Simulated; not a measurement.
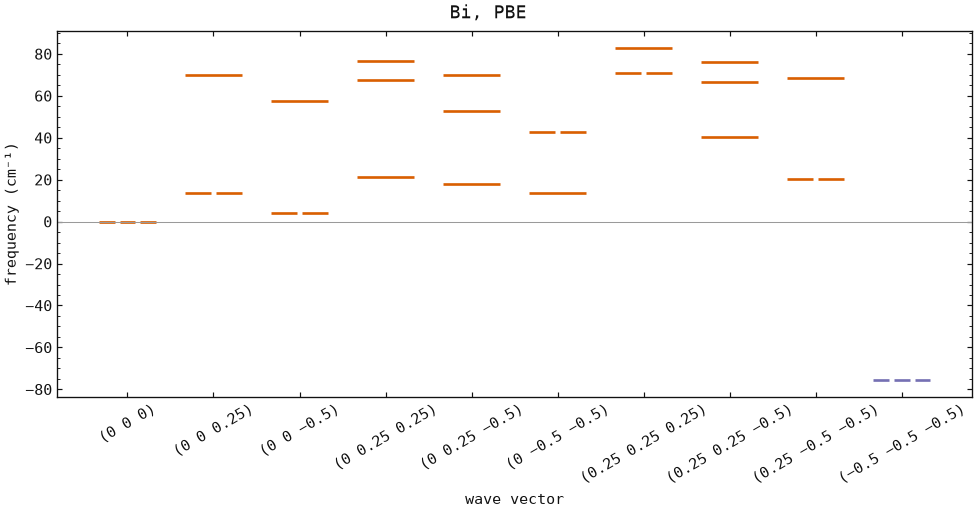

The plot gives the computed phonon frequencies at several wave vectors (in fractions of the reciprocal vectors of the given cell) for Bi, space group Pm-3m (No. 221). Imaginary frequencies are drawn as negative.

Starting cell:
```
CELL_PARAMETERS angstrom
3.27851 0.00000 0.00000
0.00000 3.27851 0.00000
0.00000 0.00000 3.27851
ATOMIC_POSITIONS crystal
Bi 0.00000 0.00000 0.00000
```

Calculation: harmonic phonon frequencies at the irreducible points of a q mesh with atoms at rest in the given cell, q in fractions of the reciprocal cell vectors, no long-range term at q = 0, imaginary frequencies are negative, the first points where there are many; plane waves with PAW datasets. Level: PBE, no spin polarisation.

wave cutoff 420 eV; k mesh 16×16×16; occupations Fermi–Dirac; smearing width 0.15 eV; pressure 0 GPa; phonon method linear response; q mesh 4×4×4.

Is the structure dynamically stable by these modes?

Answer. Imaginary modes appear at (−0.5 −0.5 −0.5), the softest at 75.6i cm⁻¹, so the structure is dynamically unstable.

What is the highest frequency?

Answer. The highest mode among the wave vectors computed lies at 82.8 cm⁻¹, at (0.25 0.25 0.25).

Caveats: metal sensitive to the k mesh; vibrations at or below zero.

Cost: the PBE phonon run behind this needed 16 min on one thread of Intel Xeon at 2.7 GHz, with a peak memory of 2 GiB. Launch command: `dft run input.yaml --threads 1 --pin off --max-ram 2560MiB --backend cpu --events-out ev --progress --plain --runs-dir out`. The host was shared with other jobs. The program was a development build.
